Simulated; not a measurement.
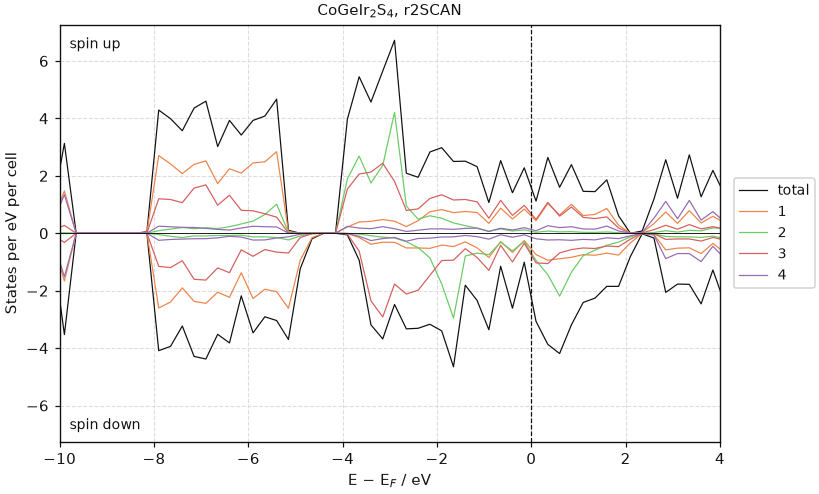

Density of states. Energies are counted from the Fermi level. The partial curves are projected on Löwdin-orthogonalised atomic shells. Spin-down states are drawn negative.

The material is CoGeIr₂S₄, space group P1 (No. 1), 8 atoms in the cell, a cell with substituted atoms; a = 5.22 Å, b = 5.26 Å, c = 6.37 Å, α = 66.47°, β = 68.15°, γ = 91.20°.

DFT with r2SCAN, PAW plane waves, spin-polarised, 4×4×4 k mesh, Fermi-Dirac smearing of 0.1 eV.

Question: Assign each number in the legend. The candidates: Co, Ge, Ir, S.

Answer: 1 is S; 2 is Co; 3 is Ir; 4 is Ge.

Question: Metal or insulator, and how many states lie at the Fermi level?

Answer: It is a metal. The density of states at the Fermi level is about 3.7 per eV and cell (mean within 0.25 eV), or 0.47 per atom.

The structure was built from a prototype or by substitution, so it need not be a known phase. The cell is at 7 GPa in this functional. Spin-orbit coupling is left out, which matters for Ir.

Cost: the run behind this (8 atoms in its input) needed 5.9 min of wall time on one thread (processor not recorded). The program was a development build.
